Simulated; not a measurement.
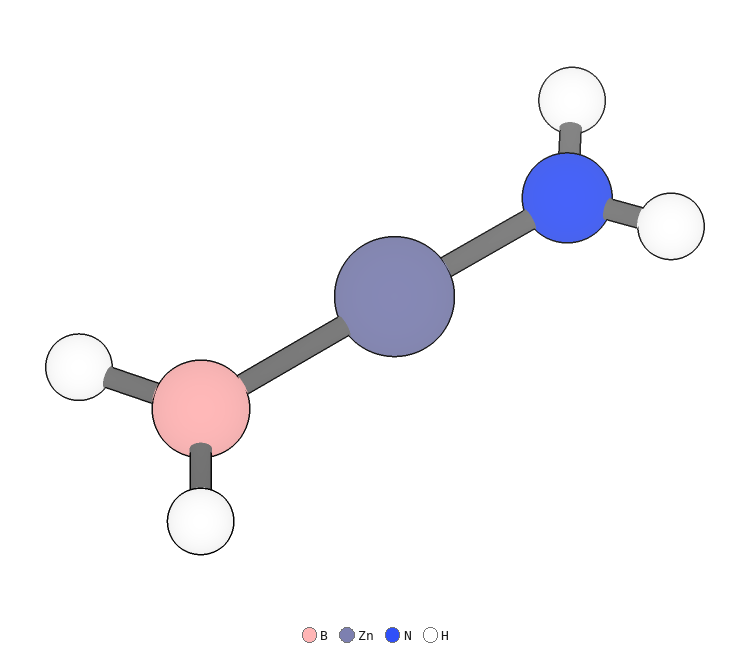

Simulated data, not a measurement (program: the program).

Q: Which formula does it have?

A: BH4NZn, 7 atoms: 1 boron, 4 hydrogen, 1 nitrogen and 1 zinc.

Q: Count the bonded pairs by element.

A: 2 B–H, 2 N–H, 1 B–Zn, 1 N–Zn.

Q: Write the SMILES.

A: [BH2][Zn][NH2]

A run of the PBE0-D4/def2-TZVP relaxation behind this (7 atoms in its input) took 29 s of wall time on 2 threads of Arm Neoverse V2. The host was shared, and the program was a development build.
